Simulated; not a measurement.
# ZnBr2 (model cell, started as rutile), mode at Γ of 46.1i cm⁻¹, pattern of space group no. 38: energy from the parent against largest atomic shift, fitted and tested on a withheld row

System: ZnBr2 (model cell, started as rutile), mode at Γ of 46.1i cm⁻¹, pattern of space group no. 38, 2 Zn and 4 Br in the cell. Cell as run: a = 6.378, b = 6.378, c = 3.710 Å, angles 90.0, 90.0, 90.0°, 6 atoms. From the study “What ZnBr2 (model cell, started as rutile) distorts into”.

Method: DFT PBEsol, scalar-relativistic, plane waves, PAW. Settings shared by all rows: cutoff 420 eV, 4×4×6 k-mesh. How so shallow a well moves with the k mesh was not tested. Each path keeps the symmetry of its pattern, so a lower phase may lie along a pattern not tried. The starting cell was built on a prototype and not taken from a measurement, so the phase need not exist.

Results; the value marked ? is withheld:

| largest atomic shift (Å) | energy from the parent (meV/atom) |
| --- | --- |
| 0 | 0.00 |
| 0.04 | -0.09 |
| 0.08 | ? |
| 0.14 | -0.76 |
| 0.22 | -0.66 |
| 0.32 | 3.50 |
| 0.45 | 25.81 |

**Question.** What energy from the parent should the row at largest atomic shift = 0.08 Å hold? Fit a suitable law to the other rows.

**Law.** Measured from the parent, where it is zero, the energy is expanded in even powers of the amplitude, as for a mode whose two signs are alike. In symbols, E = c2 u² + c4 u⁴ + c6 u⁶, with energy from the parent in meV/atom.

**Fit.** Least squares on 5 rows gives c2 = -55.1959, c4 = 843.132 and c6 = 290.639.

| largest atomic shift (Å) | computed | fit | computed − fit |
| --- | --- | --- | --- |
| 0.04 | -0.09 | -0.086 | -0.004 |
| 0.14 | -0.76 | -0.756 | -0.004 |
| 0.22 | -0.66 | -0.663 | 0.003 |
| 0.32 | 3.50 | 3.501 | -0.001 |
| 0.45 | 25.81 | 25.810 | 0.000 |

The quadratic term is negative, so the parent is unstable along this mode; the fit's minimum lies at u = 0.179 Å, 0.893 meV/atom down.

**Prediction.** At largest atomic shift = 0.08 Å the law predicts -0.319 meV/atom. The computed value is -0.32 meV/atom, within one unit of its last digit of the prediction. The row lies between fitted rows, so this is an interpolation. The miss is of the size of the rounding of the printed values.

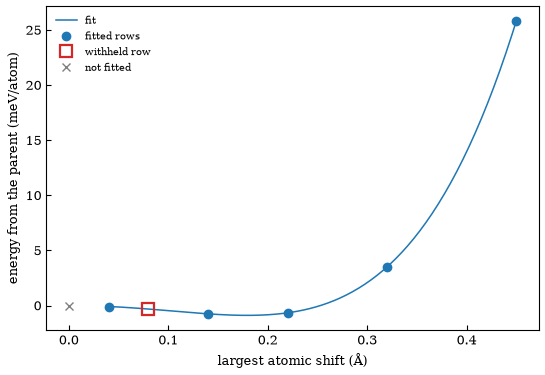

The rows, the fitted law and the withheld row.

Measured cost of this study's runs, whether or not they are used above (PBEsol, ZnBr2, cutoff 420 eV), all on 8 threads of Intel Xeon 6975P-C (Granite Rapids), shared host:

| run | atoms | k-mesh | q-mesh | runs | wall time |
| --- | --- | --- | --- | --- | --- |
| SCF | 6 | 4×4×4 | – | 1 | 1.8 s |
| cell relaxation | 6 | 4×4×6 | – | 3 | 4.1 to 40 s each |
| DFPT phonons and Raman tensors | 6 | 4×4×6 | 1×1×2 | 1 | 3.2 min |
| SCF | 12 | 4×4×4 | – | 20 | 3.5 to 4.8 s each |
| cell relaxation | 12 | 4×4×4 | – | 3 | 48 to 70 s each |
| SCF | 6 | 4×4×6 | – | 14 | 1.3 to 2.5 s each |
| DFPT phonons and Raman tensors | 6 | 4×4×6 | – | 1 | 3.3 min |

[Hosts, paths, dates, database ids (printed as entryN), source tags and the programs' standing remarks are cut or masked in the printed files.]
